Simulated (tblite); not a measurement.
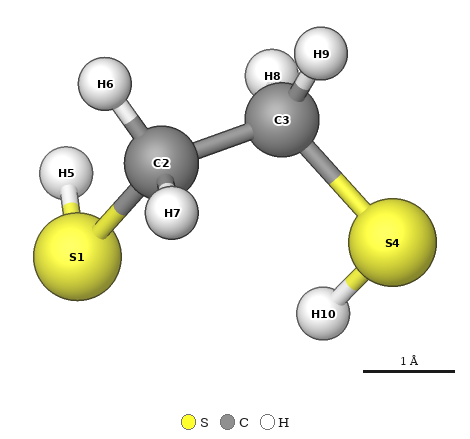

*The starting structure (ball-and-stick view, seen at a tilt; atoms are numbered from 1 in the order of the input).*

**Run report: C$_{2}$H$_{6}$S$_{2}$, geometry relaxation**

C$_{2}$H$_{6}$S$_{2}$, computed with GFN2-xTB geometry optimisation, gas phase (tblite 0.8.0).

Input
```
{"job": {"xc": "GFN2-xTB", "basis": "xTB", "kind": "relax"}, "charge": 0, "multiplicity": 1}
S      1.502900     1.174000    -0.072600
C      0.473800    -0.099000     0.727200
C     -0.645900    -0.620600    -0.145500
S     -1.958100     0.630100    -0.444200
H      1.942300     0.409700    -1.070100
H      1.140300    -0.936600     0.983000
H      0.091700     0.299900     1.676000
H     -0.266900    -0.953600    -1.112700
H     -1.123600    -1.481000     0.335900
H     -1.147600     1.581700    -0.899700
```

The first line tells a small driver script what to run in tblite; the rest is the geometry in Å.

Machine: 1 CPU thread, shared host.

Launched with:
```bash
OMP_NUM_THREADS=1 python <driver script> task.json out
```

Log
```
step      E/eV     max force
  0    -375.99558    0.725
  1    -376.00538    0.292
  2    -376.01114    0.251
  3    -376.01593    0.240
  4    -376.01935    0.192
  5    -376.02050    0.082
  6    -376.02087    0.055
  7    -376.02109    0.046
  8    -376.02137    0.059
  9    -376.02163    0.056
 10    -376.02185    0.037
 11    -376.02185    0.037
 12    -376.02195    0.030
 13    -376.02215    0.022
 14    -376.02219    0.021
 15    -376.02228    0.023
 16    -376.02234    0.028
 17    -376.02243    0.030
 18    -376.02251    0.029
 19    -376.02257    0.019
 20    -376.02261    0.015
 21    -376.02264    0.014
 22    -376.02266    0.018
 23    -376.02269    0.015
 24    -376.02271    0.012
 25    -376.02273    0.012
 26    -376.02274    0.015
 27    -376.02276    0.015
 28    -376.02279    0.020
 29    -376.02283    0.025
 30    -376.02288    0.024
 31    -376.02292    0.013
 32    -376.02294    0.012
 33    -376.02295    0.013
 34    -376.02297    0.012
 35    -376.02298    0.009
 36    -376.02298    0.006
 37    -376.02299    0.004
```

Trajectory as extended XYZ (Å, eV, eV/Å), 12 frames, from step=0 to step=37
```
10
Properties=species:S:1:pos:R:3:forces:R:3 step=0 energy=-375.99558
S     1.5029    1.1740   -0.0726   -0.0930   0.2020   0.0930
C     0.4738   -0.0990    0.7272    0.1980  -0.5700   0.4020
C    -0.6459   -0.6206   -0.1455   -0.1130   0.0270  -0.1000
S    -1.9581    0.6301   -0.4442   -0.0010  -0.2310   0.0960
H     1.9423    0.4097   -1.0701   -0.0250  -0.0620   0.0070
H     1.1403   -0.9366    0.9830   -0.0730   0.1530  -0.0610
H     0.0917    0.2999    1.6760    0.0810   0.1880  -0.3710
H    -0.2669   -0.9536   -1.1127    0.0140   0.0670  -0.0670
H    -1.1236   -1.4810    0.3359   -0.0780   0.2620  -0.0140
H    -1.1476    1.5817   -0.8997    0.0910  -0.0370   0.0140
10
Properties=species:S:1:pos:R:3:forces:R:3 step=3 energy=-376.01593
S     1.4943    1.1803   -0.0666   -0.0670  -0.1060  -0.0010
C     0.4788   -0.1216    0.7368    0.0170   0.1460  -0.1900
C    -0.6460   -0.6190   -0.1495    0.0880  -0.0450  -0.0030
S    -1.9563    0.6183   -0.4381    0.0280   0.0540   0.0180
H     1.9389    0.4087   -1.0656   -0.0450   0.0660   0.0960
H     1.1460   -0.9399    0.9838    0.1200  -0.1600   0.0720
H     0.0953    0.3156    1.6558   -0.0210   0.1030  -0.0090
H    -0.2659   -0.9483   -1.1178    0.0090   0.0250  -0.0380
H    -1.1327   -1.4647    0.3355   -0.1150   0.0200   0.0040
H    -1.1434    1.5752   -0.8968   -0.0150  -0.1040   0.0510
10
Properties=species:S:1:pos:R:3:forces:R:3 step=6 energy=-376.02087
S     1.4868    1.1781   -0.0643    0.0120   0.0310  -0.0120
C     0.4842   -0.1245    0.7321    0.0100   0.0010   0.0010
C    -0.6417   -0.6218   -0.1517   -0.0070  -0.0220  -0.0010
S    -1.9541    0.6165   -0.4332    0.0020   0.0120   0.0340
H     1.9350    0.4123   -1.0582    0.0100   0.0090  -0.0110
H     1.1533   -0.9484    0.9887   -0.0330   0.0330   0.0290
H     0.0961    0.3284    1.6445    0.0040  -0.0070  -0.0170
H    -0.2649   -0.9450   -1.1232   -0.0050  -0.0180  -0.0140
H    -1.1446   -1.4570    0.3351   -0.0240  -0.0330  -0.0180
H    -1.1413    1.5660   -0.8923    0.0310  -0.0060   0.0080
10
Properties=species:S:1:pos:R:3:forces:R:3 step=10 energy=-376.02185
S     1.4868    1.1823   -0.0667   -0.0210  -0.0300  -0.0020
C     0.4845   -0.1235    0.7291   -0.0300  -0.0110   0.0020
C    -0.6423   -0.6267   -0.1528   -0.0080   0.0140  -0.0040
S    -1.9516    0.6189   -0.4243    0.0180  -0.0010   0.0060
H     1.9369    0.4161   -1.0593    0.0150   0.0110  -0.0160
H     1.1502   -0.9446    0.9968    0.0230  -0.0010  -0.0010
H     0.0958    0.3307    1.6394   -0.0270   0.0220   0.0030
H    -0.2669   -0.9484   -1.1263   -0.0200  -0.0030   0.0110
H    -1.1508   -1.4624    0.3304    0.0330   0.0050  -0.0110
H    -1.1338    1.5622   -0.8888    0.0160  -0.0050   0.0120
10
Properties=species:S:1:pos:R:3:forces:R:3 step=13 energy=-376.02215
S     1.4852    1.1801   -0.0669   -0.0060   0.0030  -0.0060
C     0.4828   -0.1245    0.7297    0.0120   0.0010   0.0110
C    -0.6429   -0.6258   -0.1530    0.0050  -0.0100   0.0050
S    -1.9505    0.6191   -0.4238   -0.0100   0.0130   0.0050
H     1.9381    0.4169   -1.0606    0.0080   0.0020  -0.0090
H     1.1516   -0.9444    0.9966   -0.0090   0.0090   0.0040
H     0.0936    0.3323    1.6394   -0.0150   0.0010  -0.0120
H    -0.2683   -0.9486   -1.1257   -0.0030  -0.0010  -0.0130
H    -1.1483   -1.4623    0.3296   -0.0010  -0.0180   0.0040
H    -1.1324    1.5618   -0.8878    0.0200   0.0000   0.0100
10
Properties=species:S:1:pos:R:3:forces:R:3 step=16 energy=-376.02234
S     1.4832    1.1791   -0.0682    0.0090   0.0190  -0.0130
C     0.4823   -0.1248    0.7306   -0.0070   0.0070  -0.0260
C    -0.6429   -0.6268   -0.1527   -0.0080  -0.0110  -0.0050
S    -1.9502    0.6208   -0.4224    0.0160  -0.0050   0.0070
H     1.9401    0.4180   -1.0628   -0.0050   0.0010   0.0080
H     1.1517   -0.9433    0.9977   -0.0060  -0.0020   0.0180
H     0.0897    0.3338    1.6378    0.0010  -0.0030  -0.0060
H    -0.2701   -0.9488   -1.1268   -0.0010   0.0060   0.0020
H    -1.1465   -1.4648    0.3296   -0.0100  -0.0070   0.0020
H    -1.1282    1.5613   -0.8854    0.0100  -0.0050   0.0130
10
Properties=species:S:1:pos:R:3:forces:R:3 step=20 energy=-376.02261
S     1.4814    1.1810   -0.0721   -0.0110  -0.0070   0.0060
C     0.4809   -0.1242    0.7281    0.0030  -0.0010   0.0040
C    -0.6441   -0.6300   -0.1532    0.0070   0.0050  -0.0040
S    -1.9474    0.6219   -0.4191   -0.0050  -0.0050  -0.0010
H     1.9419    0.4196   -1.0643   -0.0030  -0.0050   0.0040
H     1.1501   -0.9409    1.0024    0.0000   0.0070  -0.0020
H     0.0848    0.3355    1.6334    0.0080   0.0080  -0.0070
H    -0.2726   -0.9484   -1.1285    0.0020  -0.0100  -0.0050
H    -1.1460   -1.4693    0.3295   -0.0030   0.0120  -0.0080
H    -1.1200    1.5596   -0.8789    0.0040  -0.0050   0.0130
10
Properties=species:S:1:pos:R:3:forces:R:3 step=23 energy=-376.02269
S     1.4796    1.1810   -0.0727    0.0030   0.0040  -0.0050
C     0.4805   -0.1241    0.7272    0.0040   0.0040   0.0050
C    -0.6438   -0.6303   -0.1542    0.0020  -0.0050  -0.0010
S    -1.9467    0.6212   -0.4183   -0.0100   0.0060  -0.0090
H     1.9416    0.4192   -1.0638   -0.0010  -0.0040   0.0000
H     1.1497   -0.9394    1.0038    0.0070  -0.0060  -0.0040
H     0.0847    0.3373    1.6313   -0.0060   0.0080   0.0070
H    -0.2729   -0.9498   -1.1295    0.0050  -0.0050  -0.0050
H    -1.1466   -1.4687    0.3283   -0.0040  -0.0050   0.0020
H    -1.1171    1.5583   -0.8746    0.0000   0.0040   0.0100
10
Properties=species:S:1:pos:R:3:forces:R:3 step=26 energy=-376.02274
S     1.4788    1.1814   -0.0738    0.0030   0.0000  -0.0040
C     0.4804   -0.1238    0.7272   -0.0060   0.0000  -0.0020
C    -0.6436   -0.6311   -0.1550   -0.0050   0.0010   0.0030
S    -1.9472    0.6212   -0.4188    0.0080  -0.0090  -0.0090
H     1.9415    0.4185   -1.0636    0.0000  -0.0030  -0.0020
H     1.1502   -0.9389    1.0042   -0.0020   0.0050  -0.0030
H     0.0837    0.3394    1.6304   -0.0010  -0.0040  -0.0010
H    -0.2727   -0.9512   -1.1304    0.0010   0.0030   0.0090
H    -1.1471   -1.4691    0.3276    0.0030  -0.0030   0.0010
H    -1.1151    1.5582   -0.8704   -0.0020   0.0100   0.0070
10
Properties=species:S:1:pos:R:3:forces:R:3 step=30 energy=-376.02288
S     1.4778    1.1822   -0.0783   -0.0140  -0.0180   0.0060
C     0.4786   -0.1221    0.7264    0.0070   0.0060  -0.0040
C    -0.6440   -0.6329   -0.1557    0.0110   0.0020   0.0030
S    -1.9466    0.6179   -0.4257   -0.0070   0.0050  -0.0050
H     1.9407    0.4141   -1.0636    0.0040   0.0000  -0.0070
H     1.1508   -0.9356    1.0036   -0.0150   0.0120   0.0050
H     0.0813    0.3435    1.6283    0.0050  -0.0140  -0.0060
H    -0.2702   -0.9546   -1.1294    0.0030  -0.0010   0.0000
H    -1.1482   -1.4711    0.3265    0.0090   0.0060   0.0050
H    -1.1112    1.5631   -0.8545   -0.0020   0.0020   0.0040
10
Properties=species:S:1:pos:R:3:forces:R:3 step=33 energy=-376.02295
S     1.4762    1.1812   -0.0801    0.0040   0.0060  -0.0070
C     0.4779   -0.1211    0.7255   -0.0020  -0.0030   0.0000
C    -0.6436   -0.6335   -0.1561   -0.0030   0.0020  -0.0080
S    -1.9467    0.6169   -0.4292   -0.0030   0.0010  -0.0010
H     1.9409    0.4124   -1.0644    0.0010   0.0020  -0.0020
H     1.1499   -0.9334    1.0041    0.0000  -0.0090   0.0090
H     0.0803    0.3441    1.6270   -0.0020  -0.0010   0.0050
H    -0.2688   -0.9561   -1.1289    0.0040  -0.0020  -0.0050
H    -1.1475   -1.4715    0.3266    0.0050   0.0050   0.0060
H    -1.1096    1.5655   -0.8470   -0.0020   0.0000   0.0020
10
Properties=species:S:1:pos:R:3:forces:R:3 step=37 energy=-376.02299
S     1.4759    1.1813   -0.0817    0.0010  -0.0020   0.0020
C     0.4776   -0.1209    0.7252    0.0020   0.0010   0.0010
C    -0.6435   -0.6335   -0.1571    0.0030   0.0000   0.0020
S    -1.9471    0.6162   -0.4313    0.0020  -0.0020   0.0000
H     1.9410    0.4117   -1.0652    0.0000   0.0010  -0.0020
H     1.1490   -0.9334    1.0056   -0.0030  -0.0010   0.0000
H     0.0796    0.3443    1.6267   -0.0020   0.0020  -0.0030
H    -0.2677   -0.9572   -1.1294   -0.0020   0.0000   0.0000
H    -1.1466   -1.4708    0.3273   -0.0010   0.0010  -0.0010
H    -1.1093    1.5669   -0.8427   -0.0020   0.0010   0.0010
```

Key numbers

```json
{"quantity": "outcome", "value": "converged"}
{"quantity": "total energy", "value": "−376.0230 eV"}
{"quantity": "peak memory", "value": "0.18 GiB"}
```

Run time: the GFN2-xTB geometry optimisation behind this (10 atoms in its input) took 0.11 s of wall time on one thread of Arm Neoverse V2. The machine was shared, so the time is rough.
